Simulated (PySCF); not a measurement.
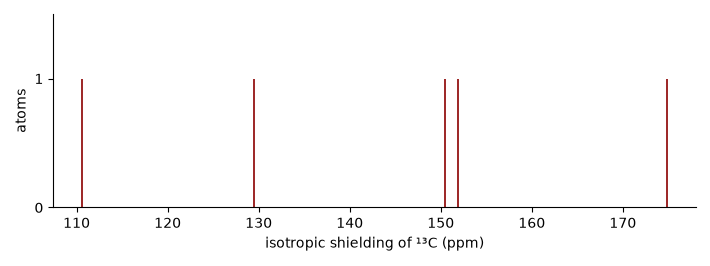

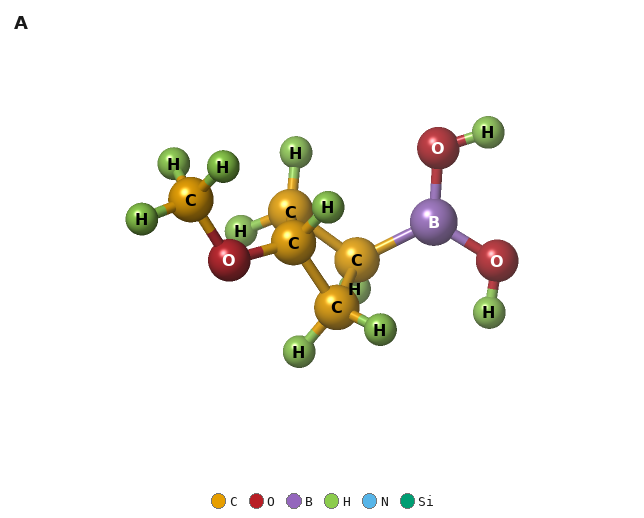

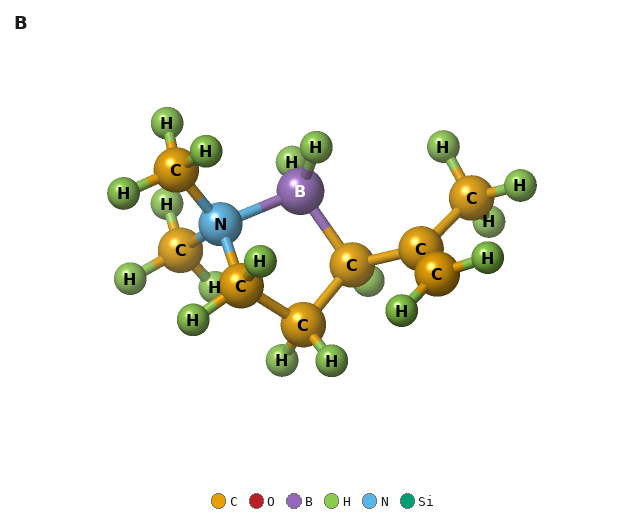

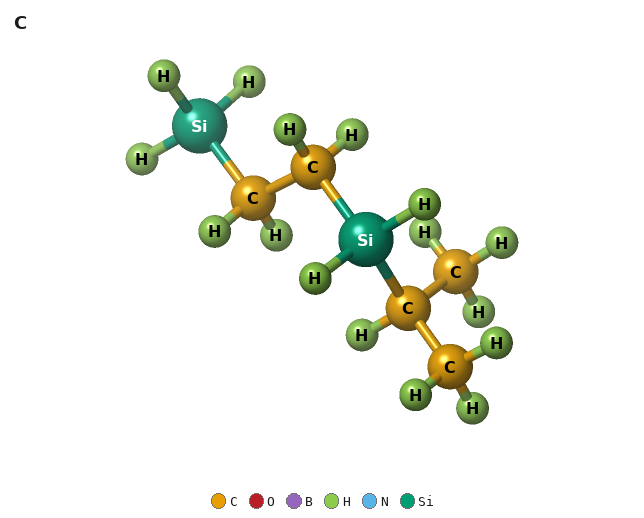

The sticks are computed shieldings of one of the molecules, for one fixed geometry (PBE0-D3(BJ)/def2-SVP) with near-equal lines merged to their mean. Low shielding means a high chemical shift. Method: GIAO PBE0/pcSseg-1 NMR shielding, non-relativistic, IEF-PCM dimethylsulfoxide (PySCF 2.14.0).

### Match the spectrum to a structure.

A, `CO[C@H]1C[C@H](B(O)O)C1`. Its 5 C atoms give lines at 110.6, 129.4, 150.4, 151.9, 174.8 ppm.

Run times: 3 timed runs behind this (PBE0/pcSseg-1 NMR shielding; inputs of 20 to 28 atoms) took 60 s to 2.2 min of wall time each, on one thread of Intel Xeon at 2.7 GHz. The hosts were shared, so the times are rough.
